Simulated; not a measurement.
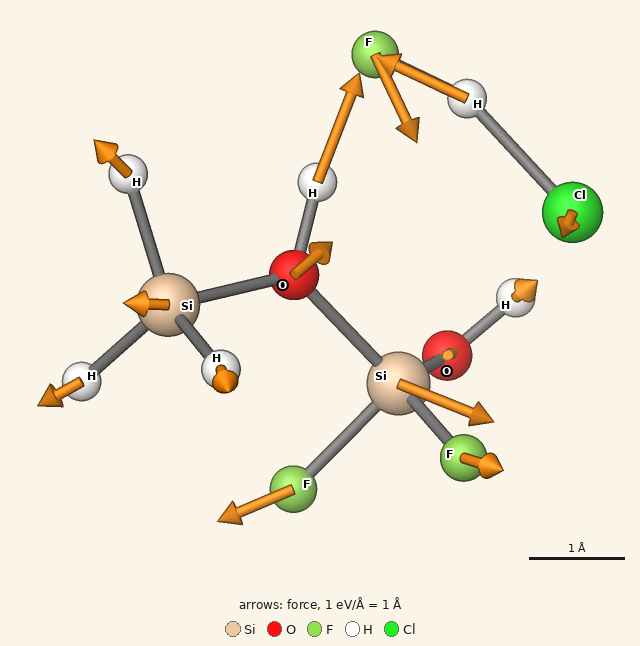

Starting geometry of Si2H6O2ClF3 with the computed forces as orange arrows. The picture is a ball-and-stick view, seen at a tilt.

The reaction that was planned forms Si1–Cl8, H7–F10, O2–H9 and breaks Si1–O2, H7–Cl8, H9–F10 (atoms numbered from 1 in input order).

The calculation used RKS PBE0-D4/def2-SVP.

Input file:
```yaml
crystal:
  periodic: [false, false, false]
  atoms:
    - {symbol: Si, position_ang: [-0.929700, 0.566600, 0.719400]}
    - {symbol: O, position_ang: [0.073300, -0.142400, -0.475100]}
    - {symbol: Si, position_ang: [0.400200, 0.462200, -2.040500]}
    - {symbol: F, position_ang: [-2.091500, 1.007600, -0.293700]}
    - {symbol: F, position_ang: [-0.396800, 2.030500, 1.026700]}
    - {symbol: O, position_ang: [-1.756100, -0.451300, 1.622300]}
    - {symbol: H, position_ang: [1.462400, -1.323000, 1.388100]}
    - {symbol: Cl, position_ang: [1.058900, -0.061000, 2.362500]}
    - {symbol: H, position_ang: [0.623900, -0.941100, -0.163900]}
    - {symbol: F, position_ang: [1.482900, -1.946400, 0.506200]}
    - {symbol: H, position_ang: [0.945900, 1.797700, -1.844100]}
    - {symbol: H, position_ang: [-0.880200, 0.427000, -2.729500]}
    - {symbol: H, position_ang: [1.365200, -0.546600, -2.460400]}
    - {symbol: H, position_ang: [-1.358400, -0.879800, 2.382000]}
basis:
  gaussian: {orbitals: def2-SVP}
hamiltonian: {xc: pbe0, dispersion: d4}
relax: {f_tol: 0.04, max_steps: 150, escape_saddle: false, constraints: [{distance: [0, 7]}, {distance: [6, 9]}, {distance: [1, 8]}, {distance: [0, 1]}, {distance: [6, 7]}, {distance: [8, 9]}]}
```

Run as
```bash
dft run in.yaml --threads 4 --pin off --events-out ev --progress --plain --max-ram 66560MiB --backend cuda --devices 0, --max-vram 37GiB
```

**Is this structure relaxed? If not, where do the atoms go?**

It isn't relaxed: the largest force vector, on H9, is 1.25 eV/Å. The final displacements have little in common with the starting forces (cosine between the two patterns 0.03). The largest move after the best rigid fit is that of H11, 0.71 Å. Largest moves by element: H 0.71 Å, Cl 0.68 Å, F 0.62 Å, O 0.35 Å, Si 0.22 Å. Among the contacts that change: O2–Si3 1.710 → 1.776 Å, Si1–F4 1.603 → 1.636 Å, Si1–O6 1.592 → 1.621 Å, Si3–H12 1.454 → 1.479 Å. Among the angles between lasting bonds that change: Si1–O6–H14 121.3° → 111.4°, F5–Si1–O6 130.8° → 124.5°, Si1–O2–H9 115.3° → 121.4°. Among other motions, groups turn about Si1–O2 by about 30°. After 10 accepted moves (13 points after the start) the energy has fallen by 6.40 kcal/mol. The largest force component left free by the constraints goes from 0.77 to 0.02 eV/Å. The line search rejected the trial steps at points 7, 9, 12 of the run, counted from 0. The forces were under the threshold at step 10 (counted from 0), but the run went on from there.

Time and hardware: the PBE0-D4/def2-SVP run behind this (14 atoms in its input) took 26 s of wall time on one NVIDIA H100 GPU, with 4 threads of AMD EPYC 7R13. The host and GPU were shared, so the time is rough. The program was a development build.
